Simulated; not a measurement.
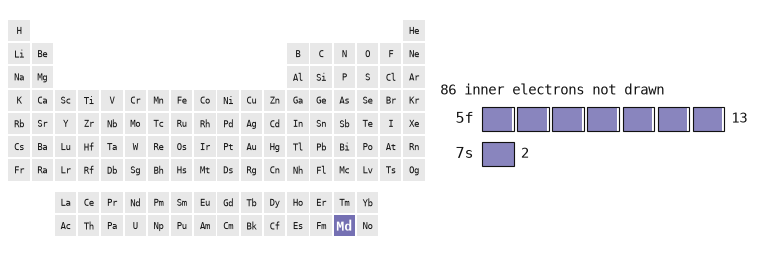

Figure 1. Left, the place of mendelevium in the periodic table; right, the outer shells as the input fills them: a box for each of the 2l + 1 orbitals, shaded by the share of the shell that is filled, with the electron count at the right.

# Run report: Md, atomic calculation

- system: atomic mendelevium (Md) in the configuration [Rn] 5f13 7s2 (high spin).
- method: scalar-relativistic Kohn-Sham, BLYP, spin-polarised, spherical densities, finite nucleus (the in-house radial solver)

Input:
```
Z 101
configuration [Rn] 5f13 7s2
relativity scalar-relativistic
functional b88,lyp
spin polarised
nucleus finite rms 5.8921 fm
c 137.035999084
```

Energies in input and log are in hartree, lengths in bohr (the nuclear radius in fm).

Hardware: 1 CPU thread, shared host.

Output:
```
1s      1   1.0000       -5373.50880597
2s      1   1.0000       -1042.64297147
2p      1   3.0000        -834.19012261
3s      1   1.0000        -270.78335027
3p      1   3.0000        -214.12027182
3d      1   5.0000        -171.86003146
4s      1   1.0000         -72.49188549
4p      1   3.0000         -54.05668251
4d      1   5.0000         -37.95477416
4f      1   7.0000         -21.77422548
5s      1   1.0000         -16.67467446
5p      1   3.0000         -10.74180337
5d      1   5.0000          -5.20375542
5f      1   7.0000          -0.20042797
6s      1   1.0000          -2.26890172
6p      1   3.0000          -0.92801162
7s      1   1.0000          -0.14787098
1s      2   1.0000       -5373.50880877
2s      2   1.0000       -1042.64277339
2p      2   3.0000        -834.18990978
3s      2   1.0000        -270.77791568
3p      2   3.0000        -214.11444908
3d      2   5.0000        -171.85539941
4s      2   1.0000         -72.48840012
4p      2   3.0000         -54.05381277
4d      2   5.0000         -37.95154528
4f      2   7.0000         -21.76905531
5s      2   1.0000         -16.65873308
5p      2   3.0000         -10.72167919
5d      2   5.0000          -5.18096286
5f      2   6.0000          -0.17958625
6s      2   1.0000          -2.25037988
6p      2   3.0000          -0.91572258
7s      2   1.0000          -0.14660008
Etot -35609.81346039
Ekin 43753.05719718227
Encl -91884.47480352462
Eh 13083.853019797729
Exc -562.2488738453933
err 1.104579288852206e-08
it 17
```

Orbitals:

| orbital | occupation | energy (eV) | ⟨r⟩ (bohr) | outer maximum (bohr) |
| --- | --- | --- | --- | --- |
| 1s down | 1 | −146220.6 | 0.01181 | 0.00678 |
| 1s up | 1 | −146220.6 | 0.01181 | 0.00678 |
| 2s up | 1 | −28371.8 | 0.04950 | 0.0415 |
| 2s down | 1 | −28371.8 | 0.04950 | 0.0415 |
| 2p up | 3 | −22699.5 | 0.04750 | 0.0366 |
| 2p down | 3 | −22699.5 | 0.04750 | 0.0366 |
| 3s up | 1 | −7368.4 | 0.1281 | 0.118 |
| 3s down | 1 | −7368.2 | 0.1281 | 0.118 |
| 3p up | 3 | −5826.5 | 0.1346 | 0.124 |
| 3p down | 3 | −5826.4 | 0.1346 | 0.124 |
| 3d up | 5 | −4676.5 | 0.1231 | 0.102 |
| 3d down | 5 | −4676.4 | 0.1231 | 0.102 |
| 4s up | 1 | −1972.6 | 0.2748 | 0.263 |
| 4s down | 1 | −1972.5 | 0.2748 | 0.263 |
| 4p up | 3 | −1471.0 | 0.3003 | 0.285 |
| 4p down | 3 | −1470.9 | 0.3003 | 0.285 |
| 4d up | 5 | −1032.8 | 0.3102 | 0.288 |
| 4d down | 5 | −1032.7 | 0.3102 | 0.288 |
| 4f up | 7 | −592.507 | 0.2995 | 0.246 |
| 4f down | 7 | −592.366 | 0.2995 | 0.246 |
| 5s up | 1 | −453.741 | 0.5560 | 0.533 |
| 5s down | 1 | −453.307 | 0.5558 | 0.533 |
| 5p up | 3 | −292.299 | 0.6320 | 0.598 |
| 5p down | 3 | −291.752 | 0.6318 | 0.598 |
| 5d up | 5 | −141.601 | 0.7293 | 0.666 |
| 5d down | 5 | −140.981 | 0.7291 | 0.666 |
| 6s up | 1 | −61.740 | 1.228 | 1.12 |
| 6s down | 1 | −61.236 | 1.230 | 1.12 |
| 6p up | 3 | −25.252 | 1.587 | 1.37 |
| 6p down | 3 | −24.918 | 1.593 | 1.37 |
| 5f up | 7 | −5.454 | 1.089 | 0.804 |
| 5f down | 6 | −4.887 | 1.096 | 0.804 |
| 7s up | 1 | −4.024 | 3.794 | 3.13 |
| 7s down | 1 | −3.989 | 3.810 | 3.14 |

Slater integrals of the outer shells (hartree):

```
 integral   value
F0(7s,7s)  0.2384
F0(7s,5f)  0.3067
G3(7s,5f)  0.0143
F0(7s,6p)  0.2982
G1(7s,6p)  0.0288
F0(5f,5f)  0.8463
F2(5f,5f)  0.4131
F4(5f,5f)  0.2682
F6(5f,5f)  0.1965
F0(5f,6p)  0.6491
F2(5f,6p)  0.2757
G2(5f,6p)  0.1767
G4(5f,6p)  0.1296
F0(6p,6p)  0.5681
F2(6p,6p)  0.3081
```

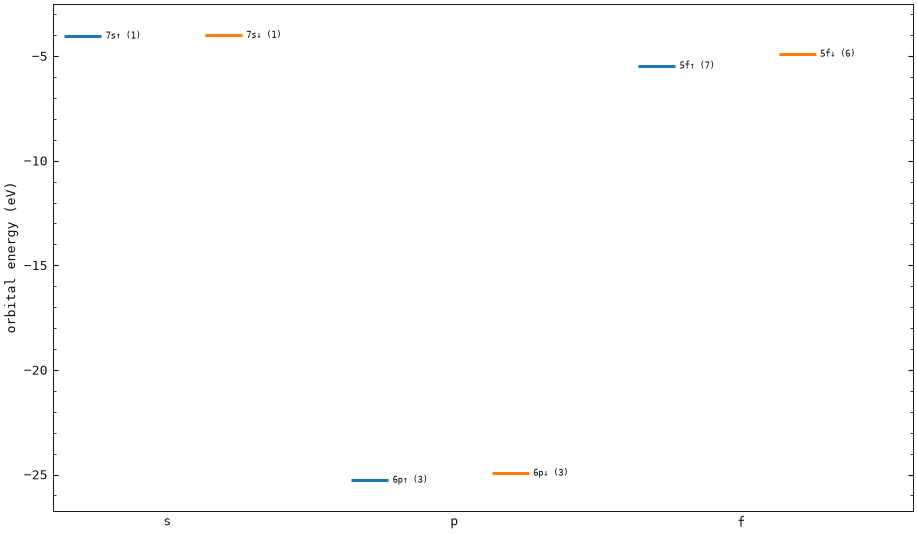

Figure 2. The outer levels are drawn by angular momentum (occupations in brackets, up spins at the left of each column and down spins at the right). The highest occupied level is 7s down at −3.99 eV. The highest 4 occupied levels, from the top down, are 7s down (−3.99 eV), 7s up (−4.02 eV), 5f down (−4.89 eV), 5f up (−5.45 eV). The largest exchange splitting (down less up) among the shells drawn in both spins is that of 5f, 0.567 eV. The open 5f shell lies under a filled one.

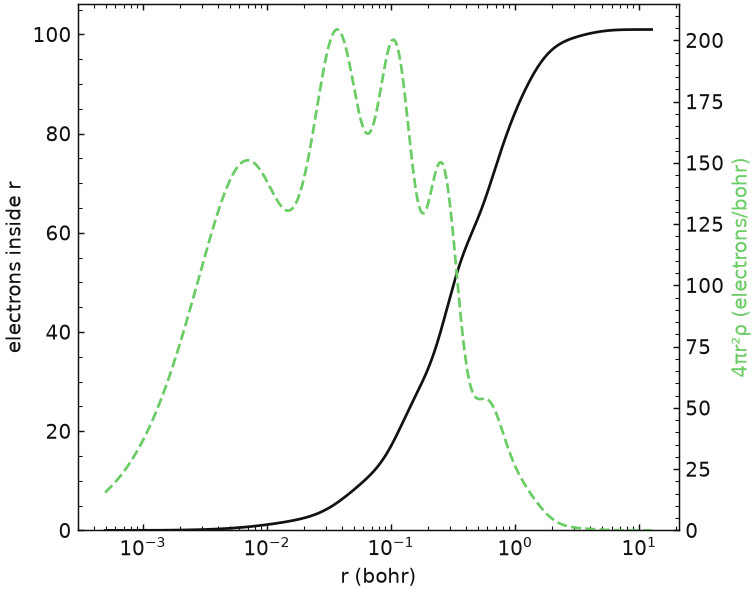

Figure 3. The number of electrons inside radius r (solid) and the radial density 4πr²ρ (dashed). The count levels off at 101 electrons. Half of them lie within 0.328 bohr, 90 % within 1.33 bohr and 99 % within 3.69 bohr. The radial density has minima at 0.0148, 0.0648, 0.182 and 0.515 bohr, where the count stands at 1.8, 10.7, 30.3 and 63.6; these part the shells that the density resolves.

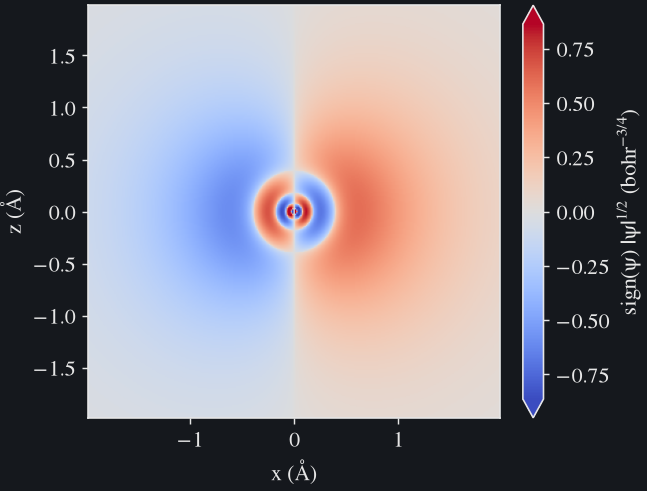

Figure 4. The 6p(x) orbital of down spin. The radial function comes from the spherical calculation and is multiplied by a real spherical harmonic; the overall sign is chosen so that the largest lobe of P(r) is positive; at the scalar-relativistic level it is the large component. In the xz plane through the nucleus, the colour gives the signed square root of ψ. (1 bohr = 0.529 Å.) It has the nodal plane yz and 4 radial nodes, at r = 0.0524, 0.149, 0.337 and 0.747 bohr. The outermost maximum of P² lies at 1.37 bohr, ⟨r⟩ = 1.59 bohr, 90 % of the charge lies within 2.33 bohr, and the eigenvalue is −24.9 eV, with 3 electrons in the shell for this spin.

Results in brief:

- outcome: converged
- total energy: −35609.8135 hartree
- kinetic energy: 43753.0572 hartree
- electron–nucleus energy: −91884.4748 hartree
- Hartree energy: 13083.8530 hartree
- exchange–correlation energy: −562.248874 hartree
- radius at density 0.001 e/bohr³: 4.97 bohr
- SCF iterations: 17
- wall time: 3.4 s
